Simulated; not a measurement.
# What HgTe (model cell, started as NiAs type) distorts into, part 2 of 3

Wanted: the energy along a soft mode of HgTe (model cell, started as NiAs type) and the structure at the end.

DFT PBE, scalar-relativistic, plane waves, PAW.

So far. Step 4 (The mode frozen in, largest atomic shift 0.22 Å): The run ends at a pressure of 0.97 GPa, with forces up to 0.26 eV/Å. Step 5 (Energy along the mode, all amplitudes (two of the runs …): The lowest of the steps tried is at 0.22 Å, 2.26 meV/atom below the parent; the bottom of the well need not coincide with a step.

The structure was built from a prototype and need not be the compound's stable phase.

### 6. Relaxing from the distorted cell

Starting from the lowest point found, all atoms and the cell are let go, so that strain and other modes of the same symmetry can join in.

Input file input.yaml:

```yaml
crystal:
  lattice:
    - [4.2647185345, 2.7785e-06, 0.0]
    - [-4.8125e-06, 7.3867091818, 0.0]
    - [0.0, 0.0, 7.4670364397]
  atoms:
    - { symbol: Hg, position: [0.5, 0.5, 0.0] }
    - { symbol: Hg, position: [0.0, 0.0, 0.0] }
    - { symbol: Hg, position: [0.5, 0.5, 0.5] }
    - { symbol: Hg, position: [0.0, 0.0, 0.5] }
    - { symbol: Te, position: [1.0, 0.3333333333, 0.2205371734] }
    - { symbol: Te, position: [0.5, 0.8333333333, 0.2794628266] }
    - { symbol: Te, position: [0.5, 0.1666666667, 0.7205371734] }
    - { symbol: Te, position: [1.0, 0.6666666667, 0.7794628266] }
kpoints:
  mp_grid: { grid: [8, 4, 4] }
hamiltonian:
  xc: pbe
scf:
  occupations: { method: methfessel_paxton, width: 0.15 }
output:
  forces: true
  stress: true
  eigenvalues: true
  write_density: true
  write_potential: true
  elf: true
  volumetric_format: npy
relax:
  adjacent_minimum: "off"
  f_tol: 0.002
  max_steps: 120
  cell: { stress_tol: 0.03 }
```

Run with:

```console
> dft run input.yaml --threads 4 --pin off --max-ram 7168MiB --backend cpu --events-out ev --progress --plain --runs-dir out
```

Numbers of over 12 decimals in the logs are rounded to 6 here.

The program printed:

```text
[...]
Crystal: 8 atoms, lattice volume = 235.228 Å³
Basis set: ecut = 420 eV, 4603 PW (Γ), exchange–correlation on 60×100×100 points (8 copies of the dense FFT grid, shifted against one another)
Bands: 87, of which v1, the nominal top of the filled ones, is band 72 counted from 1 (71 counted from 0)
Symmetry: 8 space group operations
[...]
k-points: 45 of 128
[...]
SCF iter   1: F=—  HF=-83173.376821 eV  |F-HF|=—  |Δ(HF+E_count)|=         —  Δρ=1.42e-3  dr2=5.49e-3  ethr=1.77e-3  ⟨swp⟩=6.6  Hψ=14434  notcnv=0  defer=53
[...]
SCF iter   6: F=-83173.377987 eV  HF=-83173.377987 eV  |F-HF|=4.22e-10  |Δ(HF+E_count)|=   8.31e-8  S|Δr|=    0.00e0  Δρ=3.49e-6  dr2=2.16e-8  ethr=6.94e-11  ⟨swp⟩=15.5  Hψ=30003  notcnv=0
SCF 1 converged in 6 iterations: F = -83173.377987 eV  dr2 = 2.16e-8
[...]
relax step   1: F+E_penalty+E_count = -83173.37798651 eV  Δ(F+E_penalty+E_count) = +0.000e0 eV  max|allowed force component| = 2.502e-1 eV/Å  Δτ_max = 0.0000 Å  P = +0.973 GPa  Ω = 235.228 Å³  (6 SCF iters, dr2 threshold 1.00e-7 eV, accepted)
Crystal: 8 atoms, lattice volume = 242.002 Å³
Basis set: ecut = 420 eV, 4735 PW (Γ), exchange–correlation on 60×100×100 points (8 copies of the dense FFT grid, shifted against one another)
[...]
iter 1 solved again at ethr=1.28e-5 eV; its pass at ethr=3.10e-3 eV (dr2=1.85e-2 eV) is discarded
[...]
SCF iter   6: F=-83173.473903 eV  HF=-83173.473903 eV  |F-HF|=5.73e-8  |Δ(HF+E_count)|=   2.05e-7  S|Δr|=    0.00e0  Δρ=4.78e-6  dr2=3.19e-8  ethr=5.56e-10  ⟨swp⟩=12.4  Hψ=28350  notcnv=0
SCF 2 converged in 6 iterations: F = -83173.473903 eV  dr2 = 3.19e-8
relax step   2: F+E_penalty+E_count = -83173.47390286 eV  Δ(F+E_penalty+E_count) = -9.592e-2 eV  max|allowed force component| = 2.098e-1 eV/Å  Δτ_max = 0.0707 Å  P = -0.419 GPa  Ω = 242.002 Å³  energy of the carried Pulay correction = -1.498e-3 eV  (6 SCF iters, dr2 threshold 8.00e-7 eV, accepted)
Crystal: 8 atoms, lattice volume = 246.861 Å³
Basis set: ecut = 420 eV, 4785 PW (Γ), exchange–correlation on 60×100×100 points (8 copies of the dense FFT grid, shifted against one another)
[...]
SCF iter   6: F=-83173.612599 eV  HF=-83173.612599 eV  |F-HF|=8.76e-8  |Δ(HF+E_count)|=   4.45e-8  S|Δr|=    0.00e0  Δρ=8.29e-6  dr2=1.03e-7  ethr=5.56e-10  ⟨swp⟩=15.1  Hψ=31917  notcnv=0
SCF 3 converged in 6 iterations: F = -83173.612599 eV  dr2 = 1.03e-7
[...]
relax step   3: F+E_penalty+E_count = -83173.61259929 eV  Δ(F+E_penalty+E_count) = -1.387e-1 eV  max|allowed force component| = 3.178e-1 eV/Å  Δτ_max = 0.1224 Å  P = -0.368 GPa  Ω = 246.861 Å³  energy of the carried Pulay correction = -2.547e-3 eV  (6 SCF iters, dr2 threshold 8.00e-7 eV, accepted)
[... from here on, the SCF cycles and remarks between the steps are left out ...]
relax step   4: F+E_penalty+E_count = -83173.54947791 eV  Δ(F+E_penalty+E_count) = +6.312e-2 eV  max|allowed force component| = 7.115e-1 eV/Å  Δτ_max = 0.1939 Å  P = +1.406 GPa  Ω = 256.616 Å³  energy of the carried Pulay correction = -4.591e-3 eV  (6 SCF iters, dr2 threshold 8.00e-7 eV, rejected (line search))
relax step   5: F+E_penalty+E_count = -83173.72693595 eV  Δ(F+E_penalty+E_count) = -1.143e-1 eV  max|allowed force component| = 2.450e-1 eV/Å  Δτ_max = 0.0970 Å  P = -0.185 GPa  Ω = 252.522 Å³  energy of the carried Pulay correction = -3.743e-3 eV  (9 SCF iters, accepted)
relax step   6: F+E_penalty+E_count = -83173.79238873 eV  Δ(F+E_penalty+E_count) = -6.545e-2 eV  max|allowed force component| = 1.031e-1 eV/Å  Δτ_max = 0.0884 Å  P = +0.091 GPa  Ω = 257.159 Å³  energy of the carried Pulay correction = -4.702e-3 eV  (5 SCF iters, dr2 threshold 8.00e-7 eV, accepted)
relax step   7: F+E_penalty+E_count = -83173.80517495 eV  Δ(F+E_penalty+E_count) = -1.279e-2 eV  max|allowed force component| = 6.573e-2 eV/Å  Δτ_max = 0.0453 Å  P = -0.109 GPa  Ω = 262.559 Å³  energy of the carried Pulay correction = -5.797e-3 eV  (5 SCF iters, dr2 threshold 6.64e-7 eV, accepted)
relax step   8: F+E_penalty+E_count = -83173.80857466 eV  Δ(F+E_penalty+E_count) = -3.400e-3 eV  max|allowed force component| = 7.096e-3 eV/Å  Δτ_max = 0.0226 Å  P = +0.119 GPa  Ω = 263.249 Å³  energy of the carried Pulay correction = -5.935e-3 eV  (5 SCF iters, dr2 threshold 2.70e-7 eV, accepted)
relax step   9: F+E_penalty+E_count = -83173.80965505 eV  Δ(F+E_penalty+E_count) = -1.080e-3 eV  max|allowed force component| = 1.105e-2 eV/Å  Δτ_max = 0.0101 Å  P = -0.010 GPa  Ω = 264.761 Å³  energy of the carried Pulay correction = -6.236e-3 eV  (5 SCF iters, dr2 threshold 1.36e-7 eV, accepted)
relax step  10: F+E_penalty+E_count = -83173.80973387 eV  Δ(F+E_penalty+E_count) = -7.883e-5 eV  max|allowed force component| = 8.608e-3 eV/Å  Δτ_max = 0.0029 Å  P = -0.008 GPa  Ω = 264.578 Å³  energy of the carried Pulay correction = -6.200e-3 eV  (5 SCF iters, dr2 threshold 7.62e-9 eV, accepted)
relax step  11: F+E_penalty+E_count = -83173.80977173 eV  Δ(F+E_penalty+E_count) = -3.785e-5 eV  max|allowed force component| = 8.200e-5 eV/Å  Δτ_max = 0.0013 Å  P = +0.000 GPa  Ω = 264.563 Å³  energy of the carried Pulay correction = -6.197e-3 eV  (5 SCF iters, dr2 threshold 4.63e-9 eV, accepted)
relax step  12: F+E_penalty+E_count = -83173.81898526 eV  Δ(F+E_penalty+E_count) = -9.214e-3 eV  max|allowed force component| = 5.252e-4 eV/Å  Δτ_max = 0.0000 Å  P = +0.051 GPa  Ω = 264.563 Å³  stress off target by 1.45e-1 GPa  SCF on the basis re-selected at this cell (its energy is not comparable with the rows above)  (8 SCF iters)
relax step  13: F+E_penalty+E_count = -83173.81991239 eV  Δ(F+E_penalty+E_count) = -9.271e-4 eV  max|allowed force component| = 3.027e-3 eV/Å  Δτ_max = 0.0077 Å  P = +0.022 GPa  Ω = 265.731 Å³  energy of the carried Pulay correction = -2.364e-4 eV  (5 SCF iters, dr2 threshold 5.22e-8 eV, accepted)
relax step  14: F+E_penalty+E_count = -83173.81991703 eV  Δ(F+E_penalty+E_count) = -4.633e-6 eV  max|allowed force component| = 1.017e-3 eV/Å  Δτ_max = 0.0041 Å  P = -0.001 GPa  Ω = 266.357 Å³  energy of the carried Pulay correction = -3.594e-4 eV  (5 SCF iters, dr2 threshold 4.27e-9 eV, accepted)
[...]
SCF iter   6: F=-83173.820255 eV  HF=-83173.820255 eV  |F-HF|=4.37e-11  |Δ(HF+E_count)|=  1.46e-11  S|Δr|=    0.00e0  Δρ=6.78e-8  dr2=2.04e-11  ethr=1.00e-12  ⟨swp⟩=9.4  Hψ=19766  notcnv=0
SCF 15 converged in 6 iterations: F = -83173.820255 eV  dr2 = 2.04e-11
relax step  15: F+E_penalty+E_count = -83173.82025480 eV  Δ(F+E_penalty+E_count) = -3.378e-4 eV  max|allowed force component| = 1.013e-3 eV/Å  Δτ_max = 0.0000 Å  P = -0.002 GPa  Ω = 266.357 Å³  stress off target by 7.60e-3 GPa  SCF on the basis re-selected at this cell (its energy is not comparable with the rows above)  (6 SCF iters)
[...]
SCF converged after 6 iterations
[...]
Free energy (F): -83173.820255 eV
[...]
Internal energy: -83173.823791 eV  (E = F + TS)
E sigma→0 (E₀):  -83173.821139 eV
Entropy (-TS):   0.003536 eV (0.442 meV/atom)
Fermi energy:    9.007612 eV
[...]
--- Forces (eV/Å), atoms counted from 1 ---
  atom   1  Hg     0.00000000     0.00000000     0.00000000
  atom   2  Hg    -0.00000000     0.00000000    -0.00000000
  atom   3  Hg     0.00000000     0.00000000     0.00000000
  atom   4  Hg    -0.00000000     0.00000000     0.00000000
  atom   5  Te     0.00000000    -0.00101333     0.00051950
  atom   6  Te     0.00000000    -0.00101333    -0.00051950
  atom   7  Te    -0.00000000     0.00101333     0.00051950
  atom   8  Te    -0.00000000     0.00101333    -0.00051950
  max |Σ_I F_I| component: 0.00e0 eV/Å
--- Stress (GPa, compression-positive) ---
       -0.007596      -0.000000       0.000000
       -0.000000       0.001473       0.000000
        0.000000       0.000000       0.000737
  P = ⅓ Tr σ = -0.0018 GPa (-0.018 kbar)
--- Band table (eV; the first three rows and the last of 45) ---
  k-point 0: bands = [... 68 lower, 7.9937, 8.0835, 8.8499, 9.1445, 9.2430, 10.3766, 10.6306, 10.9065, ... 11 higher]
  k-point 1: bands = [... 68 lower, 7.8996, 7.9223, 8.9059, 9.1083, 9.2597, 10.3572, 10.4374, 11.4697, ... 11 higher]
  k-point 2: bands = [... 68 lower, 7.5817, 7.5817, 9.0146, 9.0146, 10.0128, 10.0128, 10.6260, 10.6260, ... 11 higher]
  k-point 44: bands = [... 68 lower, 7.0529, 7.0529, 8.0306, 8.0306, 9.4368, 9.4368, 9.9371, 9.9371, ... 11 higher]
--- Relaxed structure (13 steps of the walk, 12 accepted, 2 SCFs on fresh bases) ---
  F+E_penalty+E_count = -83173.82025480 eV   max|allowed force component| = 1.013e-3 eV/Å   (the final SCF, on the basis selected at the relaxed cell)
  cell:  # Å, volume = 266.3571 Å³
    - [4.395238, 2.8635333317178508e-6, -3.73202697218618e-17]
    - [-4.6915333152266725e-6, 7.201035, 0]
    - [-6.534354183005998e-17, 0, 8.415637]
  atoms:
    - { symbol: Hg, position: [0.500000, 0.5, 0] }
    - { symbol: Hg, position: [0, 0, 0] }
    - { symbol: Hg, position: [0.500000, 0.5, 0.500000] }
    - { symbol: Hg, position: [0, 0, 0.500000] }
    - { symbol: Te, position: [1.000000, 0.307479, 0.182568] }
    - { symbol: Te, position: [0.500000, 0.807479, 0.317432] }
    - { symbol: Te, position: [0.500000, 0.192521, 0.682568] }
    - { symbol: Te, position: [1.0, 0.692521, 0.817432] }
```

The job ended after 63 s (4 threads of AMD EPYC 9R45, shared host; peak memory 1.3 GiB).

Step by step:

| step | energy less that of the first step (eV) | largest force component (eV/Å) | pressure (GPa) | volume (Å³) |
| --- | --- | --- | --- | --- |
| 1 | 0.0000 | 0.2502 | 0.97 | 235.23 |
| 2 | -0.0959 | 0.2098 | -0.42 | 242.00 |
| 3 | -0.2346 | 0.3178 | -0.37 | 246.86 |
| 4 | -0.1715 | 0.7115 | 1.41 | 256.62 |
| 5 | -0.3489 | 0.2450 | -0.18 | 252.52 |
| 6 | -0.4144 | 0.1031 | 0.09 | 257.16 |
| 7 | -0.4272 | 0.0657 | -0.11 | 262.56 |
| 8 | -0.4306 | 0.0071 | 0.12 | 263.25 |
| 9 | -0.4317 | 0.0110 | -0.01 | 264.76 |
| 10 | -0.4317 | 0.0086 | -0.01 | 264.58 |
| 11 | -0.4318 | 0.0001 | 0.00 | 264.56 |
| 12* | -0.4410 | 0.0005 | 0.05 | 264.56 |
| 13 | -0.4419 | 0.0030 | 0.02 | 265.73 |
| 14 | -0.4419 | 0.0010 | 0.00 | 266.36 |
| 15* | -0.4423 | 0.0010 | 0.00 | 266.36 |

Relaxation steps marked * repeat the geometry before them on a plane-wave basis chosen anew for their cell, so energy and pressure can jump there. Relaxation step 4 was tried and not accepted.

The run keeps the 8 symmetry operations that it works with, so distortions that break them were not tested.

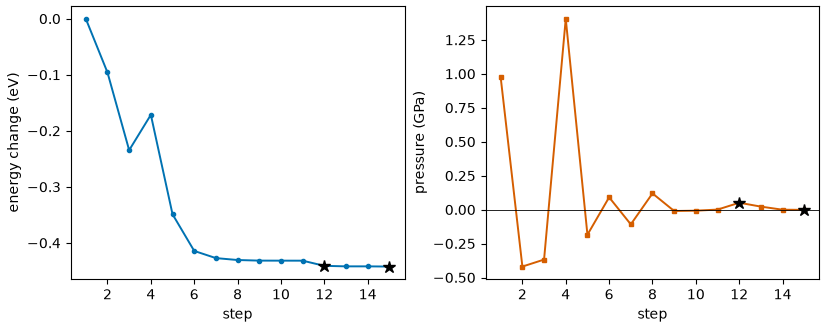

Energy and pressure along the relaxation. Stars mark steps on a basis chosen anew.

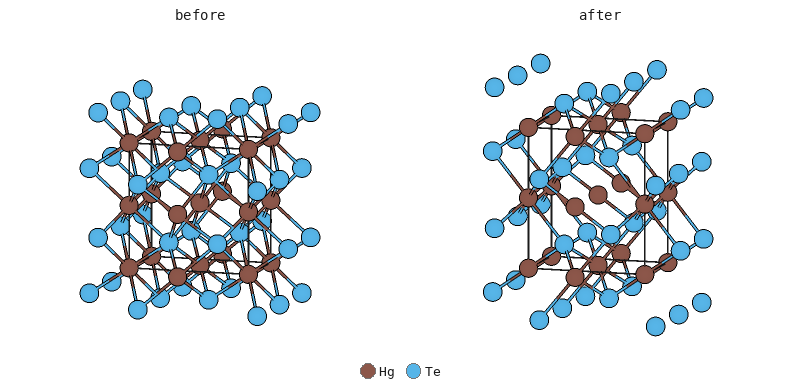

Before and after, at one scale. Bonds to atoms that aren't drawn are left out.

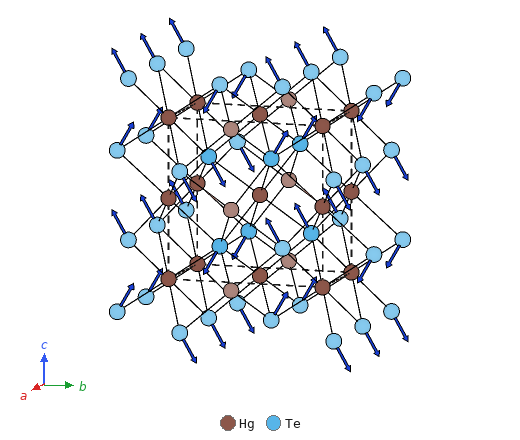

Displacements in the relaxation, exaggerated, measured against the changing cell; the longest in the cell stands for 0.37 Å. Some periodic images of atoms are drawn too.

| cell as run | before | after | change |
| --- | --- | --- | --- |
| a (Å) | 4.265 | 4.395 | +3.1 % |
| b (Å) | 7.387 | 7.201 | -2.5 % |
| c (Å) | 7.467 | 8.416 | +12.7 % |
| volume (Å³/atom) | 29.40 | 33.29 | +13.2 % |

The atoms that moved most (Å, as changes of fractional coordinates times the final cell):

| atom | dx | dy | dz | length |
| --- | --- | --- | --- | --- |
| Te7 | 0.000 | 0.186 | -0.320 | 0.370 |
| Te5 | 0.000 | -0.186 | -0.320 | 0.370 |
| Te8 | 0.000 | 0.186 | 0.320 | 0.370 |
| Te6 | 0.000 | -0.186 | 0.320 | 0.370 |

The relaxed structure:

```cif
data_structure
_symmetry_space_group_name_H-M 'P 1'
_symmetry_Int_Tables_number 1
_cell_length_a 4.3952
_cell_length_b 7.2010
_cell_length_c 8.4156
_cell_angle_alpha 90.000
_cell_angle_beta 90.000
_cell_angle_gamma 90.000
_cell_volume 266.36
loop_
_atom_site_label
_atom_site_type_symbol
_atom_site_fract_x
_atom_site_fract_y
_atom_site_fract_z
_atom_site_occupancy
Hg1 Hg 0.50000 0.50000 0.00000 1
Hg2 Hg 0.00000 0.00000 0.00000 1
Hg3 Hg 0.50000 0.50000 0.50000 1
Hg4 Hg 0.00000 0.00000 0.50000 1
Te5 Te 0.00000 0.30748 0.18257 1
Te6 Te 0.50000 0.80748 0.31743 1
Te7 Te 0.50000 0.19252 0.68257 1
Te8 Te 0.00000 0.69252 0.81743 1
```

Numbers from this step:

| Item | Value |
| --- | --- |
| pressure | -0.001795 GPa |
| volume per atom | 33.29 Å³ |

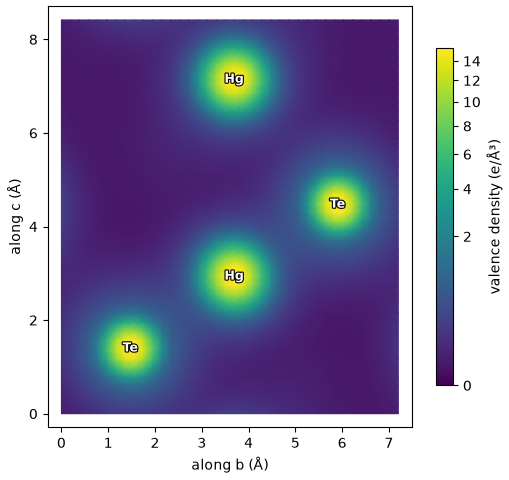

Valence density in the bc plane at fractional x = 0.000, with atoms of Hg and Te within 0.2 Å of it. It is the smooth field of the valence electrons, not physical close to the nuclei. The map starts off the cell's origin, so that atoms lie inside it. The colour scale is stretched toward low values.

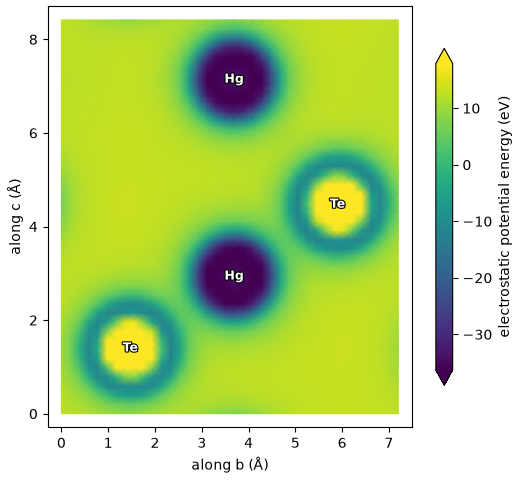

Electrostatic potential energy in the bc plane at fractional x = 0.000, with atoms of Hg and Te within 0.2 Å of it. With pseudopotentials it is smooth inside the atoms' cores, unlike the true potential. The map starts off the cell's origin, so that atoms lie inside it.

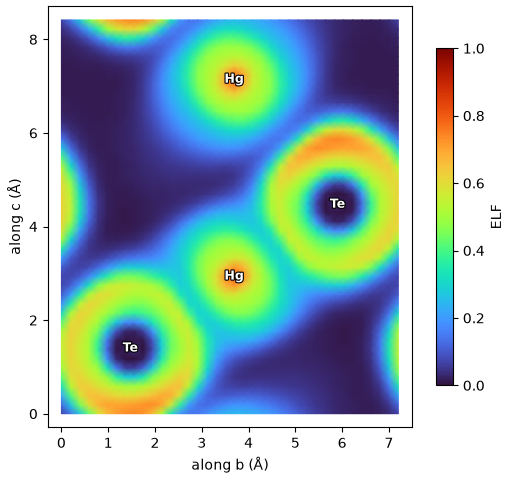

ELF in the bc plane at fractional x = 0.000, with atoms of Hg and Te within 0.2 Å of it. It is the smooth field of the valence electrons, not physical close to the nuclei. The map starts off the cell's origin, so that atoms lie inside it.

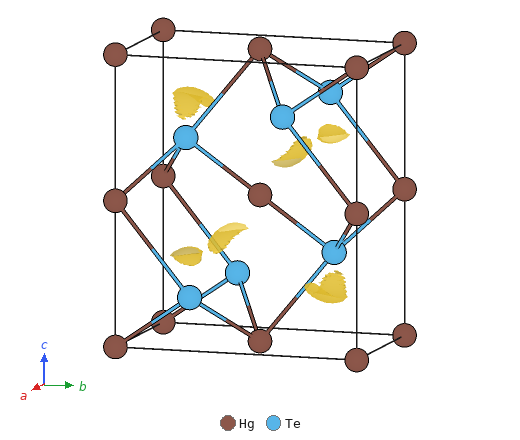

Surface of ELF = 0.72. Bonds to atoms that aren't drawn are left out.

The distorted start has space group Pnnm; the relaxation ends in Pnnm.

### 7. The new phase in its own primitive cell

The relaxed structure is symmetrised, reduced to its primitive cell and relaxed tightly, as its phonons need.

Input file input.yaml:

```yaml
crystal:
  lattice:
    - [7.2010349728, 0.0, 0.0]
    - [0.0, 8.415637009, 0.0]
    - [0.0, 0.0, 4.3952376083]
  atoms:
    - { symbol: Hg, position: [0.5, 0.0, 0.5] }
    - { symbol: Hg, position: [0.0, 0.0, 0.0] }
    - { symbol: Hg, position: [0.5, 0.5, 0.5] }
    - { symbol: Hg, position: [0.0, 0.5, 0.0] }
    - { symbol: Te, position: [0.3074785468, 0.1825676721, 0.0] }
    - { symbol: Te, position: [0.8074785468, 0.3174323279, 0.5] }
    - { symbol: Te, position: [0.1925214532, 0.6825676721, 0.5] }
    - { symbol: Te, position: [0.6925214532, 0.8174323279, 0.0] }
kpoints:
  mp_grid: { grid: [4, 4, 8] }
hamiltonian:
  xc: pbe
scf:
  occupations: { method: methfessel_paxton, width: 0.15 }
output:
  forces: true
  stress: true
  eigenvalues: true
relax:
  adjacent_minimum: "off"
  f_tol: 0.001
  max_steps: 60
  cell: { stress_tol: 0.01 }
```

The program printed:

```text
[...]
Crystal: 8 atoms, lattice volume = 266.357 Å³
Basis set: ecut = 420 eV, 5211 PW (Γ), exchange–correlation on 100×120×60 points (8 copies of the dense FFT grid, shifted against one another)
Bands: 87, of which v1, the nominal top of the filled ones, is band 72 counted from 1 (71 counted from 0)
Symmetry: 8 space group operations
[...]
k-points: 45 of 128
[...]
- [7.201654, 0, 0]
    - [0, 8.416013, 0]
    - [0, 0, 4.394059]
  atoms:
    - { symbol: Hg, position: [0.5, 0, 0.500000] }
    - { symbol: Hg, position: [0, 0, 0] }
    - { symbol: Hg, position: [0.5, 0.500000, 0.500000] }
    - { symbol: Hg, position: [0, 0.500000, 0] }
    - { symbol: Te, position: [0.307396, 0.182610, 0] }
    - { symbol: Te, position: [0.807396, 0.317390, 0.500000] }
    - { symbol: Te, position: [0.192604, 0.682610, 0.500000] }
    - { symbol: Te, position: [0.692604, 0.817390, 0] }
[key lines of the parts left out:]
SCF converged after 7 iterations
Free energy (F): -83173.820260 eV
Fermi energy:    9.009254 eV
P = ⅓ Tr σ = -0.0007 GPa (-0.007 kbar)
```

Run time: 15 s. Hardware: 4 threads; peak memory 1.3 GiB; 57 s of CPU time.

Little changed from the start: no atom moved by 0.005 Å and no cell edge by 0.1 %.

Numbers from this step:

| Property | Result |
| --- | --- |
| pressure | -7.33e-4 GPa |

The largest force component left is 0.73 meV/Å and the pressure is -0.001 GPa, within the tolerances set. The cell now holds 33.29 Å³/atom.

[end of part 2 of 3]

[Logs are printed without paths, hosts, clocks, repeated set-up lines and the standing remarks that a program may print on its own settings, such as how far it seeks lower states.]

[Hosts, paths, dates, database ids (printed as entryN), source tags and the programs' standing remarks are cut or masked in the printed files.]
